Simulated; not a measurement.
# Simulated STM of Pt(110)-(2x1)-Sb surface alloy, part 2 of 3

What would an STM show on Pt(110)-(2x1)-Sb surface alloy at several biases?

Plane-wave DFT, PBEsol, built-in PAW (the session's first sound run).

So far, work function, upper face (eV): step 2 (relaxing the slab) 4.53.

### 3. Band densities for the images

This step: plane-wave DFT, PBEsol, built-in PAW; Tersoff-Hamann images.

In the Tersoff-Hamann model the current follows the density of the states between the Fermi level and the bias, at the tip's place. That density is a faint tail, so the mesh is dense, empty bands are added and converged tightly, and narrow windows give the spectrum.

input.yaml reads:

```yaml
crystal:
  lattice:
    - [3.92, 0.0, 0.0]
    - [0.0, 5.5437171645, 0.0]
    - [0.0, 0.0, 22.8917171645]
  atoms:
    - { symbol: Pt, position: [0.0, 0.0, 0.3713133418] }
    - { symbol: Pt, position: [0.0, 0.5, 0.3713133418] }
    - { symbol: Pt, position: [0.5, 0.25, 0.4318561696] }
    - { symbol: Pt, position: [0.5, 0.75, 0.4318561696] }
    - { symbol: Pt, position: [0.0, 0.0, 0.4897376987] }
    - { symbol: Pt, position: [0.0, 0.5, 0.4933999562] }
    - { symbol: Pt, position: [0.5, 0.2513921172, 0.5571878272] }
    - { symbol: Pt, position: [0.5, 0.7486078828, 0.5571878272] }
    - { symbol: Pt, position: [0.0, 0.0, 0.607456144] }
    - { symbol: Sb, position: [0.0, 0.5, 0.6158799731] }
kpoints:
  mp_grid: { grid: [16, 12, 1] }
hamiltonian:
  xc: pbesol
scf:
  occupations: { method: fermi_dirac, width: 0.05 }
  convergence: { dr2_threshold: 1.0e-09 }
  n_extra_bands: 22
efield:
  axis: 3
  dipole_correction: true
  ramp_position: 0.97
  ramp_width: 0.06
output:
  band_densities:
    - { e_range: [-0.3, 0] }
    - { e_range: [-1.0, 0] }
    - { e_range: [-2.0, 0] }
    - { e_range: [0, 0.3] }
    - { e_range: [0, 1.0] }
    - { e_range: [0, 2.0] }
    - { e_range: [-2.0, -1.8] }
    - { e_range: [-1.8, -1.6] }
    - { e_range: [-1.6, -1.4] }
    - { e_range: [-1.4, -1.2] }
    - { e_range: [-1.2, -1.0] }
    - { e_range: [-1.0, -0.8] }
    - { e_range: [-0.8, -0.6] }
    - { e_range: [-0.6, -0.4] }
    - { e_range: [-0.4, -0.2] }
    - { e_range: [-0.2, 0.0] }
    - { e_range: [0.0, 0.2] }
    - { e_range: [0.2, 0.4] }
    - { e_range: [0.4, 0.6] }
    - { e_range: [0.6, 0.8] }
    - { e_range: [0.8, 1.0] }
    - { e_range: [1.0, 1.2] }
    - { e_range: [1.2, 1.4] }
    - { e_range: [1.4, 1.6] }
    - { e_range: [1.6, 1.8] }
    - { e_range: [1.8, 2.0] }
  band_residual_tolerance: 0.0001
  dos: { projected: true, e_range: [-5, 4] }
  write_potential: true
  write_density: true
  volumetric_format: npy
```

Run with:

```
$ dft run input.yaml --threads 4 --pin off --max-ram 6144MiB --backend cpu --events-out ev --progress --plain --runs-dir out
```

Numbers of over 12 decimals in the logs are rounded to 6 here.

Output:

```text
[...]
Crystal: 10 atoms, lattice volume = 497.468 Å³
Basis set: ecut = 420 eV, 9783 PW (Γ)
Bands: 111, of which v1, the nominal top of the filled ones, is band 89 counted from 1 (88 counted from 0)
Symmetry: 4 space group operations
[...]
k-points: 63 of 192
[...]
SCF iter   1: F=—  HF=-117858.866391 eV  |F-HF|=—  |Δ(HF+E_count)|=         —  Δρ=1.21e-2  dr2=7.61e0  ethr=1.77e-3  p=0.041 e·Å  D=1.47e-2 V/Å  ΔV_dip=-0.34 eV  dr2_dipole=2.42e0  V_vac-E_F(+/−)=4.68/5.02 eV  ⟨swp⟩=8.0  Hψ=31293  notcnv=0  defer=300
[...]
SCF iter  13: F=-117858.682651 eV  HF=-117858.682651 eV  |F-HF|=9.17e-10  |Δ(HF+E_count)|=   1.08e-8  Δρ=2.32e-7  dr2=4.41e-10  ethr=1.00e-12  p=0.104 e·Å  D=3.80e-2 V/Å  ΔV_dip=-0.87 eV  dr2_dipole=1.77e-11  V_vac-E_F(+/−)=4.51/5.38 eV  ⟨swp⟩=20.3  Hψ=35440  notcnv=0
SCF 1 converged in 13 iterations: F = -117858.682651 eV  dr2 = 4.41e-10
[...]
SCF converged after 13 iterations
Free energy (F): -117858.682651 eV
[...]
Internal energy: -117858.548952 eV  (E = F + TS)
E sigma→0 (E₀):  -117858.615802 eV
Entropy (-TS):   -0.133699 eV (-13.370 meV/atom)
Fermi energy:    3.582663 eV
Dipole field:    D = 0.037955 V/Å  (p = 0.104344 e·Å, saw-weighted, corrected)
Work function:   Φ+ = 4.5065 eV   Φ− = 5.3754 eV
[...]
--- Band table (eV; the first three rows and the last of 63) ---
  k-point 0: bands = [... 85 lower, 3.3521, 3.5490, 3.8991, 4.0129, 4.0371, 4.0995, 4.3232, 5.1912, ... 18 higher]
  k-point 1: bands = [... 85 lower, 3.3295, 3.5522, 3.8093, 3.9198, 3.9856, 4.1647, 4.2873, 5.0434, ... 18 higher]
  k-point 2: bands = [... 85 lower, 3.3583, 3.5531, 3.5891, 3.6496, 3.9700, 4.0655, 4.3371, 4.4229, ... 18 higher]
  k-point 62: bands = [... 85 lower, 2.9156, 3.2733, 3.3187, 3.4427, 3.5478, 4.0547, 4.6918, 4.9597, ... 18 higher]
--- Band densities, each state counted as filled ---
  window                                       electrons  max residual (eV)  cut levels
  e_range: [-0.3, 0]                            4.552083             4.0e-6           0
  e_range: [-1, 0]                             14.750000             4.0e-6           0
  e_range: [-2, 0]                             29.989583             4.0e-6           0
  e_range: [0, 0.3]                             3.781250             2.2e-5           0
  e_range: [0, 1]                               7.208333             5.0e-5           0
  e_range: [0, 2]                              10.927083             5.0e-5           0
  e_range: [-2, -1.8]                           2.812500             2.5e-6           0
  e_range: [-1.8, -1.6]                         2.427083             2.3e-6           0
  e_range: [-1.6, -1.4]                         3.729167             2.5e-6           0
  e_range: [-1.4, -1.2]                         2.854167             2.5e-6           0
  e_range: [-1.2, -1]                           3.416667             2.7e-6           0
  e_range: [-1, -0.8]                           2.145833             2.3e-6           0
  e_range: [-0.8, -0.6]                         4.083333             2.7e-6           0
  e_range: [-0.6, -0.4]                         2.656250             2.5e-6           0
  e_range: [-0.4, -0.2]                         2.833333             2.5e-6           0
  e_range: [-0.2, 0]                            3.031250             4.0e-6           0
  e_range: [0, 0.2]                             3.125000             2.1e-5           0
  e_range: [0.2, 0.4]                           1.270833             2.6e-5           0
  e_range: [0.4, 0.6]                           0.739583             3.0e-5           0
  e_range: [0.6, 0.8]                           1.302083             4.7e-5           0
  e_range: [0.8, 1]                             0.770833             5.0e-5           0
  e_range: [1, 1.2]                             0.802083             4.0e-5           0
  e_range: [1.2, 1.4]                           0.843750             3.3e-5           0
  e_range: [1.4, 1.6]                           0.854167             3.1e-5           0
  e_range: [1.6, 1.8]                           0.572917             2.4e-5           0
  e_range: [1.8, 2]                             0.645833             3.0e-5           0
```

The job ended after 77 s (4 threads of Intel Xeon 6975P-C (Granite Rapids), shared host; peak memory 3.8 GiB; 5.1 min of CPU time).

Numbers from this step:

```
energy at zero smearing        : -117858.6158 eV
work function, upper face      : 4.507 eV
work function, lower face      : 5.375 eV
dipole along the normal        : 0.1043 e·Å
decay constant at -0.3 V       : 1.186 Å⁻¹
decay constant at -1 V         : 1.220 Å⁻¹
decay constant at -2 V         : 1.262 Å⁻¹
decay constant at +0.3 V       : 1.148 Å⁻¹
decay constant at +1 V         : 1.124 Å⁻¹
decay constant at +2 V         : 1.009 Å⁻¹
step between the vacuum levels : -0.8688 eV
```

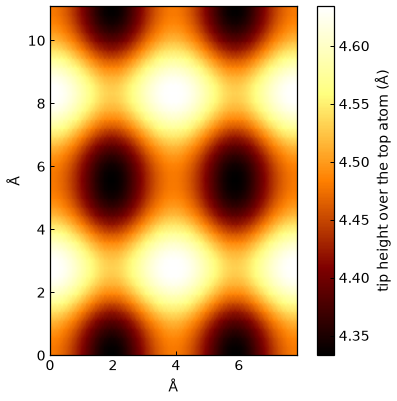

Tip height over the top atom over a1 and a2. Constant current at the density 3.641e-05 e/Å^3, sample bias +2 V. The cell is repeated, with its origin at the lower left corner.

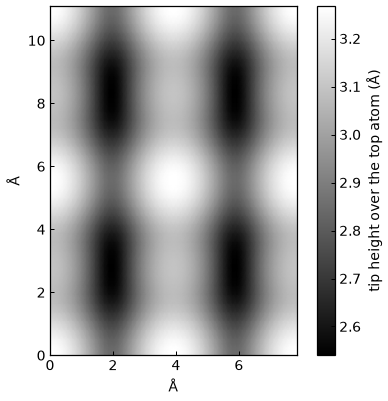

Tip height over the top atom over a1 and a2. Constant current at the density 5.418e-05 e/Å^3, sample bias -0.3 V. The cell is repeated, with its origin at the lower left corner.

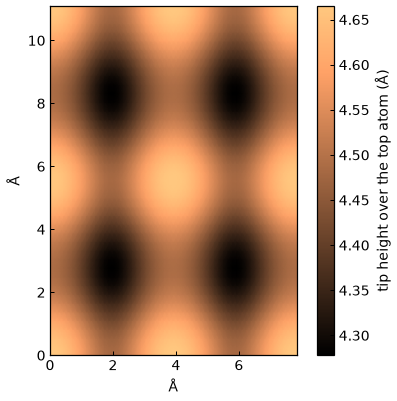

Tip height over the top atom over a1 and a2. Constant current at the density 1.555e-06 e/Å^3, sample bias -0.3 V. The cell is repeated, with its origin at the lower left corner.

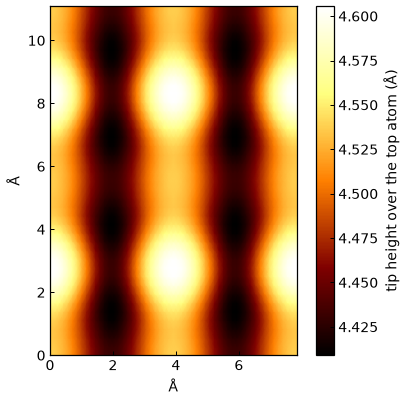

Tip height over the top atom over a1 and a2. Constant current at the density 3.796e-06 e/Å^3, sample bias -1 V. The cell is repeated, with its origin at the lower left corner.

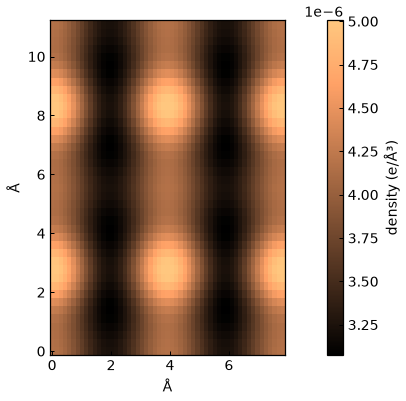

Density over a1 and a2. Constant height 4.5 Å over the top atom, sample bias -1 V. The cell is repeated, with its origin at the lower left corner.

Table of local density of states 4 A over the top atom by energy, zero at the Fermi level; values in e/(Å³ eV):

| energy (eV) | mean over the cell | over Sb (atom 10) | over Pt (atom 9) |
| --- | --- | --- | --- |
| -1.90 | 8.0e-6 | 1.4e-5 | 9.0e-6 |
| -1.70 | 4.9e-6 | 5.3e-6 | 7.7e-6 |
| -1.50 | 1.5e-5 | 1.4e-5 | 2.4e-5 |
| -1.30 | 8.3e-6 | 1.3e-5 | 1.0e-5 |
| -1.10 | 6.5e-6 | 1.3e-5 | 6.2e-6 |
| -0.90 | 6.5e-6 | 1.3e-5 | 5.3e-6 |
| -0.70 | 1.2e-5 | 2.1e-5 | 8.6e-6 |
| -0.50 | 1.2e-5 | 2.3e-5 | 7.7e-6 |
| -0.30 | 1.8e-5 | 2.4e-5 | 2.3e-5 |
| -0.10 | 1.5e-5 | 1.4e-5 | 2.8e-5 |
| 0.10 | 3.1e-5 | 2.6e-5 | 4.9e-5 |
| 0.30 | 2.9e-5 | 1.7e-5 | 5.2e-5 |
| 0.50 | 1.4e-5 | 1.1e-5 | 2.6e-5 |
| 0.70 | 3.5e-5 | 7.0e-5 | 2.8e-5 |
| 0.90 | 3.2e-5 | 4.9e-5 | 3.1e-5 |
| 1.10 | 7.2e-5 | 1.2e-4 | 4.9e-5 |
| 1.30 | 8.1e-5 | 1.5e-4 | 5.3e-5 |
| 1.50 | 5.0e-5 | 7.3e-5 | 4.6e-5 |
| 1.70 | 5.4e-5 | 5.8e-5 | 6.1e-5 |
| 1.90 | 1.0e-4 | 1.4e-4 | 1.0e-4 |

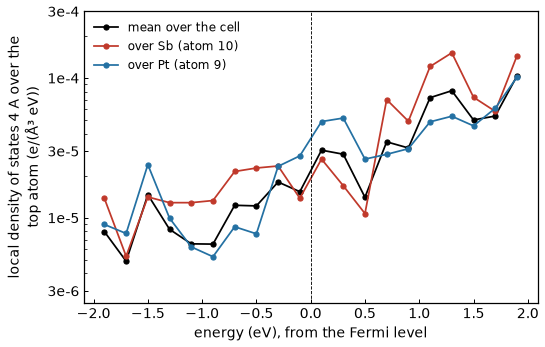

Local density of states 4 A over the top atom against energy.

States from 0 to 2 eV. Planar mean of the window's density against height over the top atom:

| height over the top atom (Å) | planar mean of the window's density (e/Å³) |
| --- | --- |
| 1.50 | 0.0139 |
| 1.75 | 0.00885 |
| 2.00 | 0.00548 |
| 2.25 | 0.00335 |
| 2.50 | 0.00203 |
| 2.75 | 0.00123 |
| 3.00 | 7.5e-4 |
| 3.25 | 4.5e-4 |
| 3.50 | 2.7e-4 |
| 3.75 | 1.7e-4 |
| 4.00 | 1.0e-4 |
| 4.25 | 6.0e-5 |
| 4.50 | 3.6e-5 |
| 4.75 | 2.2e-5 |
| 5.00 | 1.3e-5 |
| 5.25 | 8.0e-6 |
| 5.50 | 4.8e-6 |
| 5.75 | 2.9e-6 |
| 6.00 | 1.8e-6 |
| 6.25 | 1.1e-6 |
| 6.50 | 6.6e-7 |
| 6.75 | 4.0e-7 |
| 7.00 | 2.4e-7 |

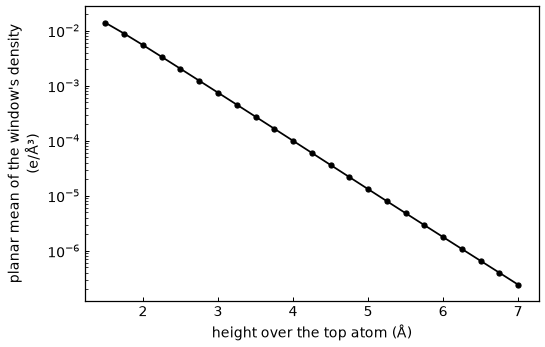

Planar mean of the window's density against height over the top atom.

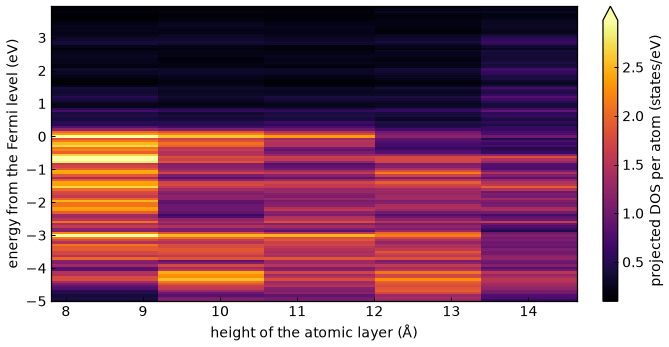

Projected DOS per atom over height of the atomic layer and energy from the Fermi level. Layers: Pt2 Pt2 Pt2 Pt2 SbPt from below.

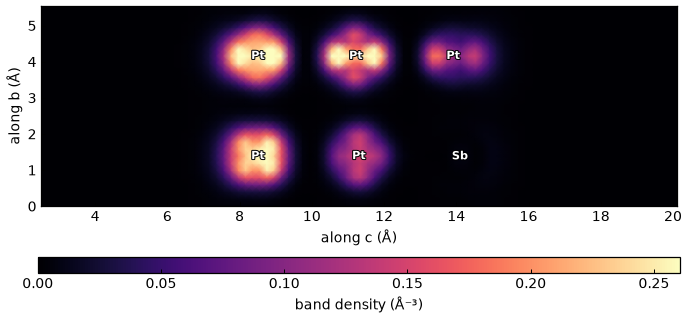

Band density in the cb plane at fractional x = 0.000, with atoms of Pt and Sb within 0.2 Å of it. The map starts off the cell's origin, so that atoms lie inside it. The far vacuum is left out of the map.

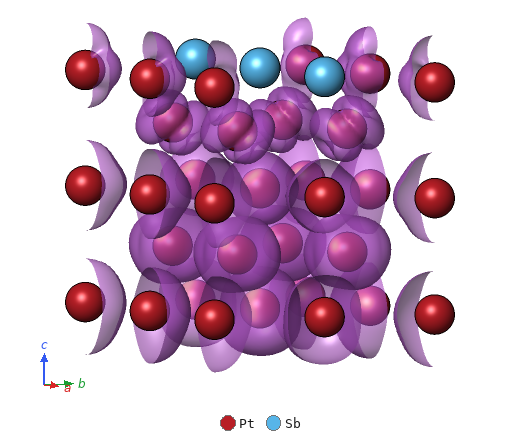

Surface of band density = 0.045 Å⁻³, which holds about 70 % of the integral of its size. 2×1×1 cells are drawn.

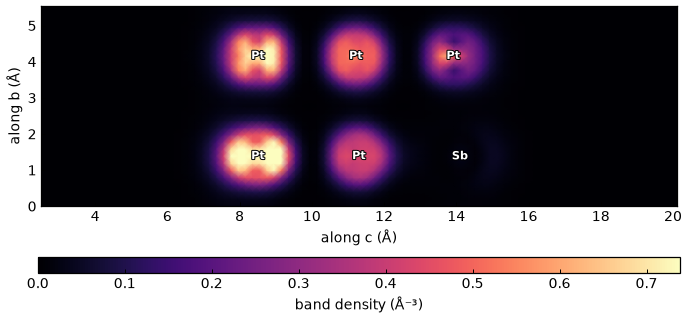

Band density in the cb plane at fractional x = 0.000, with atoms of Pt and Sb within 0.2 Å of it. The map starts off the cell's origin, so that atoms lie inside it. The far vacuum is left out of the map.

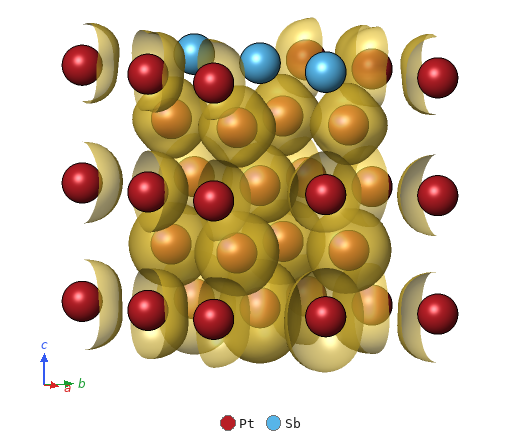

Surface of band density = 0.13 Å⁻³, which holds about 70 % of the integral of its size. 2×1×1 cells are drawn.

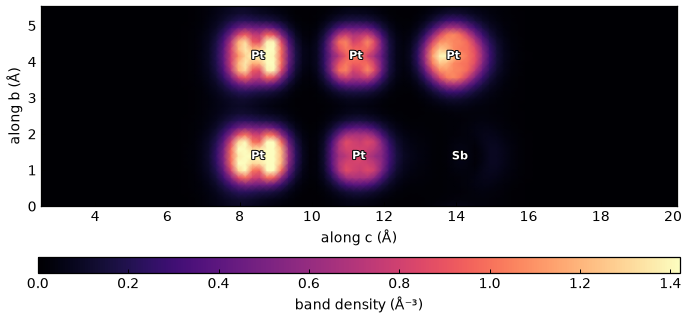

Band density in the cb plane at fractional x = 0.000, with atoms of Pt and Sb within 0.2 Å of it. The map starts off the cell's origin, so that atoms lie inside it. The far vacuum is left out of the map.

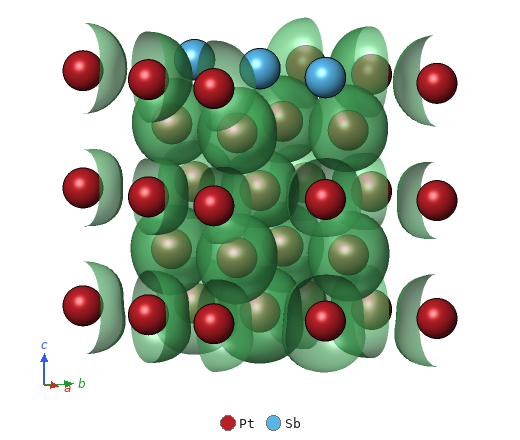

Surface of band density = 0.23 Å⁻³, which holds about 70 % of the integral of its size. 2×1×1 cells are drawn.

By hand: a state at energy E under a flat barrier decays with κ = 0.512 √(barrier in eV) Å⁻¹. For the window at +0.3 V the mean barrier is 4.51 − (+0.15) = 4.36 eV, so κ = 1.07 Å⁻¹ for states at the zone centre; the fit gives 1.15 Å⁻¹. It is larger, as for states with momentum along the surface, which decay faster.

Over the biases and setpoints the corrugation runs from 0.20 to 0.77 Å.

### 4. The same run with other settings

A run with a changed input: it repeats the earlier run that gave the images with kpoints.mp_grid.grid from [16, 12, 1] to [4, 3, 1]; its output block differs too.

input.yaml, the sections that differ from step 3:

```yaml
kpoints:
  mp_grid: { grid: [4, 3, 1] }
output:
  band_densities: [{ e_range: [-1.0, 0] }, { e_range: [0, 1.0] }]
  write_potential: true
  write_density: true
  volumetric_format: npy
# crystal, hamiltonian, scf, efield: as in step 3
```

Output:

```text
[...]
Crystal: 10 atoms, lattice volume = 497.468 Å³
Basis set: ecut = 420 eV, 9783 PW (Γ)
Bands: 111, of which v1, the nominal top of the filled ones, is band 89 counted from 1 (88 counted from 0)
Symmetry: 4 space group operations
[...]
k-points: 6 of 12
[...]
SCF iter   1: F=—  HF=-117858.957814 eV  |F-HF|=—  |Δ(HF+E_count)|=         —  Δρ=1.13e-2  dr2=6.07e0  ethr=1.77e-3  p=0.041 e·Å  D=1.47e-2 V/Å  ΔV_dip=-0.34 eV  dr2_dipole=1.92e0  V_vac-E_F(+/−)=4.68/5.02 eV  ⟨swp⟩=8.0  Hψ=2930  notcnv=0  defer=24
[...]
SCF iter  14: F=-117858.792859 eV  HF=-117858.792859 eV  |F-HF|=1.35e-9  |Δ(HF+E_count)|=   2.37e-9  Δρ=2.40e-7  dr2=5.95e-10  ethr=1.00e-12  p=0.101 e·Å  D=3.66e-2 V/Å  ΔV_dip=-0.84 eV  dr2_dipole=2.82e-11  V_vac-E_F(+/−)=4.50/5.34 eV  ⟨swp⟩=15.7  Hψ=2519  notcnv=0
SCF 1 converged in 14 iterations: F = -117858.792859 eV  dr2 = 5.95e-10
[...]
SCF converged after 14 iterations
Free energy (F): -117858.792859 eV
[...]
Internal energy: -117858.691752 eV  (E = F + TS)
E sigma→0 (E₀):  -117858.742305 eV
Entropy (-TS):   -0.101106 eV (-10.111 meV/atom)
Fermi energy:    3.602297 eV
Dipole field:    D = 0.036557 V/Å  (p = 0.100502 e·Å, saw-weighted, corrected)
Work function:   Φ+ = 4.4988 eV   Φ− = 5.3356 eV
[...]
--- Band table (eV; the first three rows and the last of 6) ---
  k-point 0: bands = [... 85 lower, 3.3598, 3.5604, 3.8923, 4.0166, 4.0467, 4.1109, 4.3288, 5.2109, ... 18 higher]
  k-point 1: bands = [... 85 lower, 3.1744, 3.2476, 3.2966, 3.5230, 3.7803, 3.8840, 3.9677, 4.6534, ... 18 higher]
  k-point 2: bands = [... 85 lower, 3.4661, 3.5517, 3.6854, 3.7407, 3.8015, 4.1783, 4.2882, 4.5586, ... 18 higher]
  k-point 5: bands = [... 85 lower, 2.9340, 3.0531, 3.3165, 3.4265, 3.9110, 3.9260, 4.3258, 4.5818, ... 18 higher]
--- Band densities, each state counted as filled ---
  window                                       electrons  max residual (eV)  cut levels
  e_range: [-1, 0]                             14.666667             3.1e-6           0
  e_range: [0, 1]                               7.500000             3.1e-4           0
```

The job ended after 6.9 s (4 threads; peak memory 1.4 GiB).

| quantity | this run | earlier run | difference |
| --- | --- | --- | --- |
| work function, upper face (eV) | 4.499 | 4.507 | -0.0078 |
| work function, lower face (eV) | 5.336 | 5.375 | -0.040 |
| dipole along the normal (e·Å) | 0.1005 | 0.1043 | -0.0038 |
| decay constant at -1 V (Å⁻¹) | 1.227 | 1.220 | 0.0077 |
| corrugation at -1 V, setpoint from 3 Å (Å) | 0.5296 | 0.5369 | -0.0073 |
| decay constant at +1 V (Å⁻¹) | 1.081 | 1.124 | -0.043 |
| corrugation at +1 V, setpoint from 3 Å (Å) | 0.4325 | 0.4964 | -0.064 |

What moves beyond 0.01 in its unit (for the dipole 0.5 % and 5e-5 e·Å, for corrugations under 0.1 Å a tenth of their size): dipole along the normal (-0.00384 e·Å), corrugation at +1 V, setpoint from 3 Å (-0.0639 Å), decay constant at +1 V (-0.0434 Å⁻¹) and work function, lower face (-0.0398 eV).

The change shows in the results, which are not taken further.

(Part 2 of 3 ends here.)

[Logs are printed without paths, hosts, clocks, repeated set-up lines and the standing remarks that a program may print on its own settings, such as how far it seeks lower states.]

[Hosts, paths, dates, database ids (printed as entryN), source tags and the programs' standing remarks are cut or masked in the printed files.]
